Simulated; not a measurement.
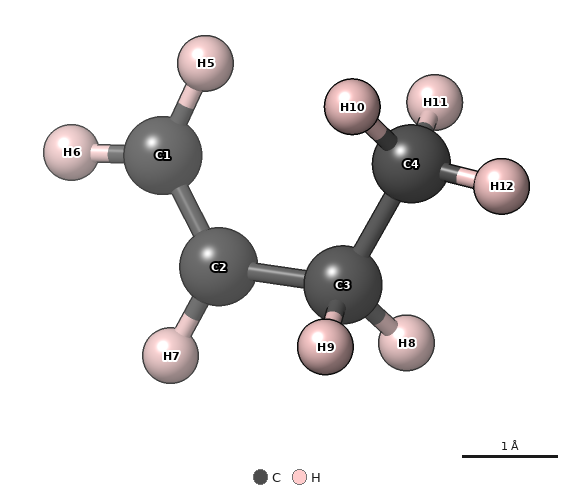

Starting structure of C4H8. Style: ball-and-stick. Shown at a tilt.

The start comes from PBE-D4/def2-SVP.

Level of theory: RKS PBE0-D4/def2-TZVP.

The input:
```yaml
crystal:
  periodic: [false, false, false]
  atoms:
    - {symbol: C, position_ang: [-1.012290, 1.341895, -0.535671]}
    - {symbol: C, position_ang: [-0.712830, 0.691043, 0.602610]}
    - {symbol: C, position_ang: [0.222322, -0.479529, 0.752479]}
    - {symbol: C, position_ang: [0.902407, -0.965460, -0.525712]}
    - {symbol: H, position_ang: [-0.575205, 1.058361, -1.506446]}
    - {symbol: H, position_ang: [-1.713189, 2.190776, -0.538821]}
    - {symbol: H, position_ang: [-1.189134, 1.030697, 1.541470]}
    - {symbol: H, position_ang: [-0.343405, -1.316707, 1.223751]}
    - {symbol: H, position_ang: [0.991668, -0.213126, 1.514019]}
    - {symbol: H, position_ang: [1.520073, -0.166806, -0.985501]}
    - {symbol: H, position_ang: [0.159673, -1.289131, -1.283525]}
    - {symbol: H, position_ang: [1.567709, -1.827212, -0.319354]}
basis:
  gaussian: {orbitals: def2-TZVP}
hamiltonian: {xc: pbe0, dispersion: d4}
relax: {f_tol: 0.005, max_steps: 150}
```

Predict the outcome.

Answer. The energy falls by 5.37 kJ/mol in 4 geometry steps. The largest force component goes from 0.53 to 0.0035 eV/Å. The atom that moves furthest after the best rigid fit is H6 (0.044 Å). Largest moves by element: H 0.044 Å, C 0.028 Å. Among the contacts that change: C1–C2 1.345 → 1.326 Å, C2–H7 1.106 → 1.089 Å, C1–H5 1.102 → 1.084 Å, C3–H8 1.115 → 1.098 Å.

Final geometry:

```xyz
12

C    -0.9950    1.3218   -0.5280
C    -0.7082    0.6853    0.5993
C     0.2202   -0.4759    0.7508
C     0.8889   -0.9511   -0.5243
H    -0.5572    1.0374   -1.4786
H    -1.6848    2.1575   -0.5392
H    -1.1828    1.0212    1.5197
H    -0.3376   -1.3031    1.2085
H     0.9831   -0.2099    1.4939
H     1.4928   -0.1597   -0.9752
H     0.1514   -1.2702   -1.2649
H     1.5469   -1.7986   -0.3227
```

The PBE0-D4/def2-TZVP relaxation behind this (12 atoms in its input) needed 22 s of wall time on 2 threads (processor not recorded). The program was a development build.
